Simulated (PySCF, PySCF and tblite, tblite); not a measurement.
# C₅H₅NO₃: telling isomers apart by computed NMR

Aim: see whether computed shieldings tell isomers of C₅H₅NO₃ apart.

Programs: PySCF 2.14.0 with density-fitted response routines of our own, and tblite 0.8.0. All values are computed, except where a source is named. Atoms count from 0 throughout.

## 1. The molecule as given

14 atoms, charge 0, multiplicity 1; geometry from: MMFF94s geometry. This is the first candidate.

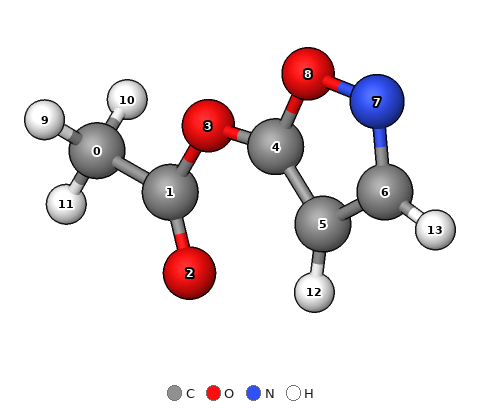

The starting geometry (carbon grey, oxygen red, nitrogen blue, hydrogen white), atoms numbered.

## 2. GFN2-xTB relaxation, isomer A, conformer 1

The job: settings as JSON, then the geometry in Å.

```
{"job": {"xc": "GFN2-xTB", "basis": "xTB", "kind": "relax"}, "charge": 0, "multiplicity": 1}
C      2.721900     0.553100    -0.054400
C      1.337000     0.038100    -0.378100
O      1.109500    -0.666100    -1.343000
O      0.476100     0.462300     0.571000
C     -0.793100     0.102800     0.498800
C     -1.601400    -0.631000    -0.350200
C     -2.872900    -0.541700     0.229100
N     -2.864200     0.191300     1.352900
O     -1.550200     0.592400     1.511400
H      2.698600     1.647800    -0.047500
H      3.040400     0.170300     0.913400
H      3.412400     0.213100    -0.818200
H     -1.315100    -1.152000    -1.237100
H     -3.799600    -0.981000    -0.107300
```

The run is started by

```
$ OMP_NUM_THREADS=1 python ens_run.py task.json out
```

One launch serves the whole session.

Standard output:

```text
step      E/eV     max force
  0    -771.02169    2.318
  1    -771.13790    1.711
  2    -771.16421    0.856
  3    -771.17358    0.336
  4    -771.17728    0.197
  5    -771.18008    0.134
  6    -771.18156    0.099
  7    -771.18259    0.058
  8    -771.18296    0.050
  9    -771.18312    0.031
 10    -771.18312    0.031
 11    -771.18317    0.023
 12    -771.18323    0.019
 13    -771.18327    0.020
 14    -771.18331    0.027
 15    -771.18333    0.018
 16    -771.18334    0.009
 17    -771.18335    0.010
 18    -771.18337    0.010
 19    -771.18338    0.010
 20    -771.18339    0.007
 21    -771.18339    0.007
 22    -771.18340    0.007
 23    -771.18340    0.005
 24    -771.18341    0.004
 25    -771.18341    0.005
 26    -771.18341    0.006
 27    -771.18341    0.004
```

Gain 0.162 eV; displacement 0.03 Å root mean square.

GFN2-xTB relaxation, isomer A, conformer 2:

The job: settings as JSON, then the geometry in Å.

```
{"job": {"xc": "GFN2-xTB", "basis": "xTB", "kind": "relax"}, "charge": 0, "multiplicity": 1}
C     -2.712300    -0.460500    -0.381100
C     -1.343900    -0.564300     0.185300
O     -1.031700    -1.375300     1.072800
O     -0.544400     0.379700    -0.380400
C      0.743200     0.285000    -0.083800
C      1.700600     1.226200     0.178600
C      2.893000     0.483300     0.276600
N      2.698100    -0.815300     0.057300
O      1.335200    -0.943800    -0.193800
H     -3.174200     0.492100    -0.079000
H     -2.681200    -0.542000    -1.471100
H     -3.343200    -1.278600     0.002400
H      1.561000     2.291800     0.300400
H      3.899100     0.821300     0.493500
```

Standard output:

```text
step      E/eV     max force
  0    -770.84772    3.604
  1    -770.96498    4.891
  2    -771.08421    0.901
  3    -771.09841    0.344
  4    -771.10345    0.157
  5    -771.10569    0.164
  6    -771.10778    0.095
  7    -771.10891    0.081
  8    -771.10957    0.079
  9    -771.11014    0.088
 10    -771.11073    0.086
 11    -771.11132    0.069
 12    -771.11199    0.082
 13    -771.11275    0.077
 14    -771.11346    0.069
 15    -771.11404    0.076
 16    -771.11459    0.086
 17    -771.11522    0.084
 18    -771.11586    0.068
 19    -771.11639    0.057
 20    -771.11679    0.059
 21    -771.11717    0.067
 22    -771.11761    0.065
 23    -771.11802    0.057
 24    -771.11829    0.035
 25    -771.11829    0.035
 26    -771.11839    0.032
 27    -771.11864    0.029
 28    -771.11871    0.042
 29    -771.11884    0.029
 30    -771.11893    0.028
 31    -771.11898    0.021
 32    -771.11907    0.026
 33    -771.11915    0.024
 34    -771.11922    0.021
 35    -771.11928    0.021
 36    -771.11936    0.025
 37    -771.11945    0.027
 38    -771.11953    0.024
 39    -771.11960    0.022
 40    -771.11967    0.028
 41    -771.11977    0.038
 42    -771.11991    0.041
 43    -771.12007    0.034
 44    -771.12024    0.031
 45    -771.12044    0.037
 46    -771.12069    0.043
 47    -771.12096    0.048
 48    -771.12120    0.048
 49    -771.12141    0.040
 50    -771.12160    0.042
 51    -771.12173    0.034
 52    -771.12181    0.023
 53    -771.12187    0.020
 54    -771.12196    0.030
 55    -771.12206    0.035
 56    -771.12216    0.026
 57    -771.12220    0.018
 58    -771.12222    0.017
 59    -771.12224    0.017
 60    -771.12227    0.017
 61    -771.12230    0.021
 62    -771.12232    0.010
 63    -771.12234    0.012
 64    -771.12236    0.017
 65    -771.12238    0.018
 66    -771.12241    0.020
 67    -771.12245    0.017
 68    -771.12251    0.022
 69    -771.12259    0.027
 70    -771.12271    0.033
 71    -771.12284    0.031
 72    -771.12296    0.033
 73    -771.12307    0.035
 74    -771.12315    0.025
 75    -771.12319    0.050
 76    -771.12324    0.014
 77    -771.12327    0.013
 78    -771.12329    0.010
 79    -771.12331    0.011
 80    -771.12332    0.010
 81    -771.12333    0.007
 82    -771.12333    0.004
 83    -771.12333    0.004
 84    -771.12334    0.004
 85    -771.12334    0.004
 86    -771.12334    0.007
 87    -771.12335    0.010
 88    -771.12336    0.011
 89    -771.12337    0.008
 90    -771.12338    0.008
 91    -771.12339    0.008
 92    -771.12339    0.006
 93    -771.12340    0.006
 94    -771.12340    0.003
```

Relaxing gained 0.276 eV and moved the atoms by 0.15 Å on average (rms).

## 3. Shieldings, isomer A, conformer 1: PBE0/pcSseg-1

The job: settings as JSON, then the geometry in Å.

```
{"job": {"xc": "PBE0", "basis": "pcSseg-1", "kind": "nmr", "pop": true}, "charge": 0, "multiplicity": 1}
C      2.729605     0.549668    -0.067470
C      1.363531     0.025154    -0.387476
O      1.058162    -0.658288    -1.319599
O      0.483030     0.448062     0.562878
C     -0.822922     0.107694     0.503642
C     -1.595912    -0.630294    -0.349605
C     -2.875733    -0.539686     0.241672
N     -2.847407     0.178209     1.327147
O     -1.569985     0.591044     1.505329
H      2.701122     1.636257    -0.031642
H      3.035044     0.190210     0.912500
H      3.434060     0.218327    -0.823662
H     -1.298421    -1.142822    -1.237796
H     -3.794851    -0.974007    -0.095112
```

Standard output:

```text
coarse grid: 12856 points
cycle   1  E = -473.0815437893  dE =  1.979e+00  |g| = 9.626e-01  |ddm| = 3.599e+00
cycle   2  E = -472.6701927320  dE =  4.114e-01  |g| = 1.763e+00  |ddm| = 1.721e+00
cycle   3  E = -473.2418939008  dE = -5.717e-01  |g| = 3.085e-01  |ddm| = 1.288e+00
cycle   4  E = -473.2581133568  dE = -1.622e-02  |g| = 9.812e-02  |ddm| = 2.521e-01
cycle   5  E = -473.2595974396  dE = -1.484e-03  |g| = 2.614e-02  |ddm| = 6.337e-02
cycle   6  E = -473.2597133412  dE = -1.159e-04  |g| = 1.108e-02  |ddm| = 2.242e-02
cycle   7  E = -473.2597391300  dE = -2.579e-05  |g| = 3.297e-03  |ddm| = 9.857e-03
cycle   8  E = -473.2597412699  dE = -2.140e-06  |g| = 7.626e-04  |ddm| = 2.390e-03
final grid: 127520 points
cycle   9  E = -473.3424955009  dE = -1.520e-05  |g| = 1.565e-02  |ddm| = 2.798e-02
cycle  10  E = -473.3424178644  dE =  7.764e-05  |g| = 2.605e-02  |ddm| = 2.341e-02
cycle  11  E = -473.3425379178  dE = -1.201e-04  |g| = 2.417e-03  |ddm| = 1.557e-02
cycle  12  E = -473.3425390614  dE = -1.144e-06  |g| = 3.526e-04  |ddm| = 1.674e-03
cycle  13  E = -473.3425390795  dE = -1.814e-08  |g| = 1.582e-04  |ddm| = 3.135e-04
cycle  14  E = -473.3425390838  dE = -4.274e-09  |g| = 6.365e-05  |ddm| = 1.396e-04
cycle  15  E = -473.3425390846  dE = -8.198e-10  |g| = 1.946e-05  |ddm| = 5.798e-05
converged SCF energy = -473.3425390846

GIAO shielding tensors (ppm)
atom      isotropic    diamagn.    paramagn.     s11        s22        s33       span
  0 C      163.419     249.202     -85.783    141.350    155.125    193.782     52.432
  1 C       16.963     250.540    -233.577    -98.639     65.758     83.772    182.410
  2 O     -131.855     404.571    -536.426   -437.270   -236.406    278.109    715.379
  3 O       92.141     405.872    -313.732    -71.130    137.442    210.110    281.240
  4 C       10.608     248.908    -238.301    -67.057     25.565     73.315    140.372
  5 C       92.312     255.662    -163.350     39.757     74.632    162.547    122.790
  6 C       31.778     251.841    -220.064    -76.026     42.382    128.977    205.002
  7 N     -127.010     315.563    -442.573   -367.173    -89.431     75.575    442.749
  8 O      -43.462     399.124    -442.586   -147.298   -114.281    131.193    278.491
  9 H       29.159      28.389       0.770     25.392     28.207     33.879      8.487
 10 H       29.157      28.308       0.849     25.399     28.192     33.879      8.480
 11 H       29.594      27.116       2.478     25.288     28.045     35.449     10.161
 12 H       24.934      33.661      -8.727     20.401     26.366     28.036      7.636
 13 H       23.464      28.201      -4.737     22.221     22.796     25.376      3.154
```

Wall time 39 s (1 thread of Arm Neoverse N1, shared host).

Key values: HOMO -7.50 eV, LUMO -0.92 eV; dipole 2.76 D.

## 4. Shieldings, isomer A, conformer 2: PBE0/pcSseg-1

The job: settings as JSON, then the geometry in Å.

```
{"job": {"xc": "PBE0", "basis": "pcSseg-1", "kind": "nmr", "pop": false}, "charge": 0, "multiplicity": 1}
C     -2.760105    -0.414928    -0.360308
C     -1.380114    -0.698974     0.148017
O     -1.037065    -1.608003     0.836604
O     -0.526211     0.284840    -0.293531
C      0.797114     0.208461    -0.052993
C      1.689229     1.223977     0.163079
C      2.916427     0.537039     0.274586
N      2.751076    -0.747480     0.136881
O      1.433346    -0.966635    -0.069893
H     -3.032633     0.612569    -0.134077
H     -2.773132    -0.537894    -1.441326
H     -3.463577    -1.104443     0.095496
H      1.491782     2.271440     0.225835
H      3.893186     0.939558     0.449464
```

Standard output:

```text
coarse grid: 12856 points
cycle   1  E = -473.0717454624  dE =  1.987e+00  |g| = 9.716e-01  |ddm| = 3.589e+00
cycle   2  E = -472.6307893633  dE =  4.410e-01  |g| = 1.813e+00  |ddm| = 1.873e+00
cycle   3  E = -473.2354647529  dE = -6.047e-01  |g| = 3.173e-01  |ddm| = 1.418e+00
cycle   4  E = -473.2526176421  dE = -1.715e-02  |g| = 9.973e-02  |ddm| = 2.431e-01
cycle   5  E = -473.2542200582  dE = -1.602e-03  |g| = 2.546e-02  |ddm| = 7.114e-02
cycle   6  E = -473.2543329270  dE = -1.129e-04  |g| = 1.129e-02  |ddm| = 2.306e-02
cycle   7  E = -473.2543570997  dE = -2.417e-05  |g| = 3.485e-03  |ddm| = 9.172e-03
cycle   8  E = -473.2543595763  dE = -2.477e-06  |g| = 8.046e-04  |ddm| = 2.739e-03
final grid: 127520 points
cycle   9  E = -473.3371850118  dE = -1.600e-05  |g| = 1.591e-02  |ddm| = 2.885e-02
cycle  10  E = -473.3371004088  dE =  8.460e-05  |g| = 2.681e-02  |ddm| = 2.421e-02
cycle  11  E = -473.3372282873  dE = -1.279e-04  |g| = 3.028e-03  |ddm| = 1.691e-02
cycle  12  E = -473.3372300485  dE = -1.761e-06  |g| = 4.435e-04  |ddm| = 2.119e-03
cycle  13  E = -473.3372300773  dE = -2.888e-08  |g| = 2.127e-04  |ddm| = 4.228e-04
cycle  14  E = -473.3372300857  dE = -8.350e-09  |g| = 8.094e-05  |ddm| = 2.025e-04
cycle  15  E = -473.3372300871  dE = -1.370e-09  |g| = 1.908e-05  |ddm| = 6.912e-05
cycle  16  E = -473.3372300871  dE = -6.628e-11  |g| = 6.714e-06  |ddm| = 1.460e-05
converged SCF energy = -473.3372300871

GIAO shielding tensors (ppm)
atom      isotropic    diamagn.    paramagn.     s11        s22        s33       span
  0 C      163.919     250.080     -86.162    142.926    155.446    193.384     50.458
  1 C       17.086     249.061    -231.975   -101.220     63.178     89.299    190.518
  2 O     -139.521     402.418    -541.938   -446.648   -244.327    272.414    719.062
  3 O       92.781     405.280    -312.499    -56.269    123.304    211.308    267.577
  4 C        9.260     251.496    -242.235    -70.538     28.459     69.859    140.397
  5 C       94.059     255.440    -161.381     38.120     84.234    159.822    121.702
  6 C       32.690     253.162    -220.473    -75.495     40.937    132.627    208.121
  7 N     -138.053     316.337    -454.390   -377.068    -97.204     60.112    437.181
  8 O      -54.633     399.827    -454.461   -179.155   -135.417    150.672    329.826
  9 H       29.316      29.136       0.180     25.234     28.670     34.045      8.811
 10 H       29.199      28.513       0.686     25.953     27.814     33.830      7.876
 11 H       29.607      26.792       2.815     25.534     27.919     35.369      9.835
 12 H       25.972      32.557      -6.585     23.224     26.071     28.620      5.396
 13 H       23.478      28.466      -4.988     22.285     22.865     25.282      2.997
```

Run time: 36 s. Hardware: 1 thread of Arm Neoverse N1, shared host.

Key values: HOMO -7.49 eV, LUMO -0.82 eV; dipole 4.41 D.

## 5. Boltzmann average, isomer A: properties at PBE0/pcSseg-1

The job: settings as JSON, then the geometry in Å.

```
{"job": {"study": "conf", "smiles": "CC(=O)Oc1ccno1", "search": {"seed": 49, "n_embed": 90, "ff_keep": 18, "window": 2.5, "nmax": 6, "temps": [250, 298.15, 350], "t_ref": 298.15, "order": 0.001}, "level": {"nmr": {"xc": "PBE0", "basis": "pcSseg-1"}}, "kind": "conf"}, "charge": 0, "multiplicity": 1}
C      2.729605     0.549668    -0.067470
C      1.363531     0.025154    -0.387476
O      1.058162    -0.658288    -1.319599
O      0.483030     0.448062     0.562878
C     -0.822922     0.107694     0.503642
C     -1.595912    -0.630294    -0.349605
C     -2.875733    -0.539686     0.241672
N     -2.847407     0.178209     1.327147
O     -1.569985     0.591044     1.505329
H      2.701122     1.636257    -0.031642
H      3.035044     0.190210     0.912500
H      3.434060     0.218327    -0.823662
H     -1.298421    -1.142822    -1.237796
H     -3.794851    -0.974007    -0.095112
```

Standard output:

```text
conformer  sym    E(xTB)   E(DFT)   G(298.15 K)  weight  dipole/D
    1     Cs      0.000    0.000    0.000   0.9925    2.764
    2     C1      1.384    3.431    2.891   0.0076    4.413

mean shielding (ppm) by class
class atoms           250 K   298.15 K      350 K
  0 C  0             163.42    163.423    163.428
  1 C  1             16.964     16.964     16.966
  2 O  2           -131.875   -131.913   -131.987
  3 O  3             92.142     92.145     92.152
  4 C  4             10.604     10.598     10.585
  5 C  5             92.316     92.325     92.342
  6 C  6              31.78     31.784     31.793
  7 N  7           -127.038   -127.093   -127.199
  8 O  8             -43.49    -43.546    -43.653
  9 H  9,10,11       29.304     29.304     29.305
 10 H  12            24.937     24.942     24.952
 11 H  13            23.464     23.464     23.465
```

The search (ETKDG, MMFF94s, GFN2-xTB) embedded 90 structures, kept 2 distinct ones after the force field and 2 after xTB; 2 were carried on (window 2.5 kcal/mol at the search's own energies). Energies: PBE0/pcSseg-1 with D3(BJ).

The conformers at 298 K:

```csv
no.,group,mirror pair,ΔE xTB,ΔE DFT,ΔG,weight (%),μ (D),O2–C1–O3–C4 (°),C1–O3–C4–O8 (°),"A, B, C (GHz)"
1,Cs,no,0.00,0.00,0.00,99.2,2.76,0,180,"5.16, 1.05, 0.87"
2,C1,yes,1.38,3.43,2.89,0.8,4.41,6,36,"5.14, 1.07, 0.93"
```

Energies in kcal/mol. ΔG holds xTB vibrations and rotation, symmetry numbers and mirror pairs.

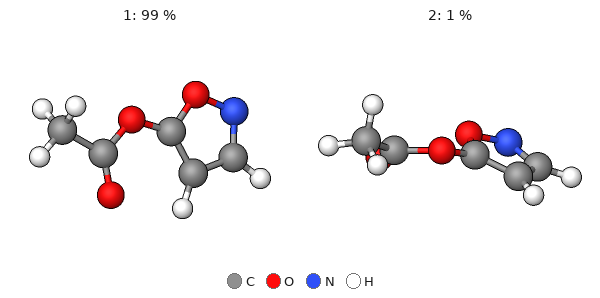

The conformers with their weights.

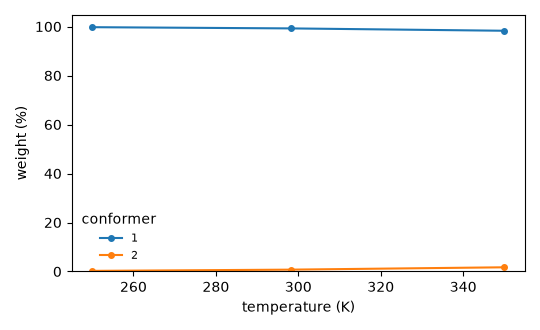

Weights against temperature.

Other ways of weighting, at the same temperature:

```csv
scheme,1,2,mean μ (D)
DFT free energy,99,1,2.78
"DFT energy, symmetry counted",99,1,2.77
DFT energy alone,100,0,2.77
"xTB energy, symmetry counted",84,16,3.03
xTB free energy,81,19,3.08
lowest conformer only,100,0,2.76
equal weights,50,50,3.59
conformers found from three starts alone,100,0,2.76
```

Shifts against references run at the same level (¹H TMS 31.72, ¹³C TMS 186.9, ¹⁷O H2O 336.1, ¹⁵N NH3 267.7 ppm of shielding), by class of atoms, at 298 K:

```csv
atoms,environment,no. 1,no. 2,average
C4,aromatic carbon bearing oxygen,176.3,177.7,176.3
C1,ester carbonyl carbon,170.0,169.8,170.0
C6,aromatic CH next to a ring nitrogen,155.1,154.2,155.1
C5,aromatic CH,94.6,92.9,94.6
C0,methyl carbon α to a carbonyl,23.5,23.0,23.5
H13,hydrogen on an aromatic CH next to a ring nitrogen,8.25,8.24,8.25
H12,hydrogen on an aromatic CH,6.78,5.74,6.77
"H9, H10, H11",hydrogen on a methyl carbon α to a carbonyl,2.41,2.34,2.41
O2,ester carbonyl oxygen,467.9,475.6,468.0
O8,aromatic ring oxygen,379.5,390.7,379.6
O3,ester alkoxy oxygen,243.9,243.3,243.9
N7,pyridine-type nitrogen of an azole,394.7,405.8,394.8
```

Effective distances for nuclear Overhauser effects, ⟨r⁻⁶⟩^(−1/6) over all pairs of two classes (Å): H12···H13 2.75.

## 6. GFN2-xTB relaxation, isomer B, conformer 1

The job: settings as JSON, then the geometry in Å.

```
{"job": {"xc": "GFN2-xTB", "basis": "xTB", "kind": "relax"}, "charge": 0, "multiplicity": 1}
C      2.623000    -0.315500     0.475400
C      1.156400    -0.626300     0.666300
O      0.772000    -1.679000     1.175800
O      0.411200     0.423500     0.211800
C     -0.937200     0.382500     0.291500
C     -1.801500     1.405000    -0.158500
N     -3.080900     1.098200     0.030400
O     -3.062000    -0.161000     0.619700
C     -1.777100    -0.586000     0.762200
H      2.875300     0.581700     1.048400
H      3.218700    -1.148700     0.837400
H      2.816400    -0.173100    -0.585900
H     -1.554000     2.358300    -0.593700
H     -1.660900    -1.560100     1.204600
```

Standard output:

```text
step      E/eV     max force
  0    -770.97630    2.670
  1    -771.09440    2.752
  2    -771.14330    0.814
  3    -771.15504    0.380
  4    -771.16143    0.266
  5    -771.16603    0.217
  6    -771.16830    0.126
  7    -771.16969    0.075
  8    -771.17027    0.069
  9    -771.17070    0.063
 10    -771.17105    0.052
 11    -771.17131    0.036
 12    -771.17131    0.036
 13    -771.17141    0.027
 14    -771.17154    0.049
 15    -771.17158    0.035
 16    -771.17162    0.029
 17    -771.17169    0.016
 18    -771.17171    0.013
 19    -771.17173    0.013
 20    -771.17174    0.010
 21    -771.17175    0.007
 22    -771.17175    0.006
 23    -771.17176    0.005
 24    -771.17176    0.003
```

Gain 0.195 eV; displacement 0.03 Å root mean square.

**GFN2-xTB relaxation, isomer B, conformer 2**

The job: settings as JSON, then the geometry in Å.

```
{"job": {"xc": "GFN2-xTB", "basis": "xTB", "kind": "relax"}, "charge": 0, "multiplicity": 1}
C      2.580900    -0.135800     0.538100
C      1.264600     0.421600     0.027200
O      1.169000     1.506500    -0.497700
O      0.277800    -0.481600     0.273900
C     -0.991900    -0.217000    -0.075200
C     -1.604600     0.883500    -0.718800
N     -2.914700     0.700800    -0.875500
O     -3.170600    -0.547100    -0.324200
C     -2.016900    -1.091800     0.141000
H      3.365800     0.588600     0.349000
H      2.509400    -0.304800     1.615200
H      2.805700    -1.065100     0.016100
H     -1.172200     1.809400    -1.063400
H     -2.103000    -2.067500     0.584600
```

Standard output:

```text
step      E/eV     max force
  0    -770.96491    2.583
  1    -771.08230    0.993
  2    -771.09714    0.720
  3    -771.10375    0.245
  4    -771.10616    0.160
  5    -771.10805    0.103
  6    -771.10943    0.082
  7    -771.10986    0.041
  8    -771.11007    0.032
  9    -771.11007    0.032
 10    -771.11014    0.025
 11    -771.11027    0.027
 12    -771.11031    0.030
 13    -771.11035    0.018
 14    -771.11038    0.016
 15    -771.11041    0.012
 16    -771.11042    0.010
 17    -771.11043    0.006
 18    -771.11044    0.007
 19    -771.11044    0.006
 20    -771.11045    0.005
 21    -771.11045    0.006
 22    -771.11046    0.006
 23    -771.11046    0.006
 24    -771.11047    0.005
 25    -771.11047    0.005
 26    -771.11047    0.005
 27    -771.11048    0.006
 28    -771.11048    0.007
 29    -771.11048    0.007
 30    -771.11049    0.004
```

Relaxing gained 0.146 eV and moved the atoms by 0.02 Å on average (rms).

(Continued in part 2 of 3.)
